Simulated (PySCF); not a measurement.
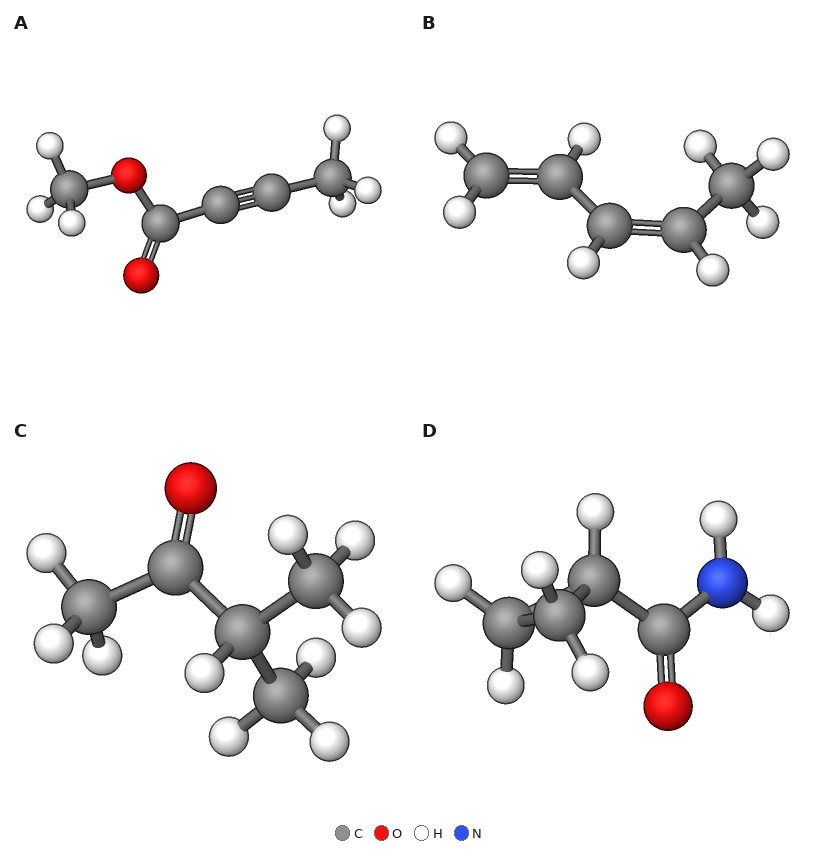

(Drawn from a calculation with PySCF.)

```xyz
13
charge 0, multiplicity 1
C    -3.2201   -0.1097    0.4383
C    -1.8018   -0.1207    0.1397
C    -0.6153   -0.1277   -0.1110
C     0.7816   -0.1687   -0.4893
O     1.1899   -0.5580   -1.5526
O     1.5675    0.2828    0.4934
C     2.9560    0.2788    0.2110
H    -3.7088   -1.0176    0.0525
H    -3.7053    0.7592   -0.0332
H    -3.3989   -0.0529    1.5229
H     3.4510    0.6754    1.1049
H     3.1809    0.9096   -0.6618
H     3.3105   -0.7411   -0.0006
```

Question: Which panel shows the molecule in this file?

Answer: A. The file holds C5H6O2, `CC#CC(=O)OC`.

Run times: 4 timed runs behind this (inputs of 13 to 16 atoms) took 20 s to 1.8 min of wall time each, on one thread (processor not recorded).
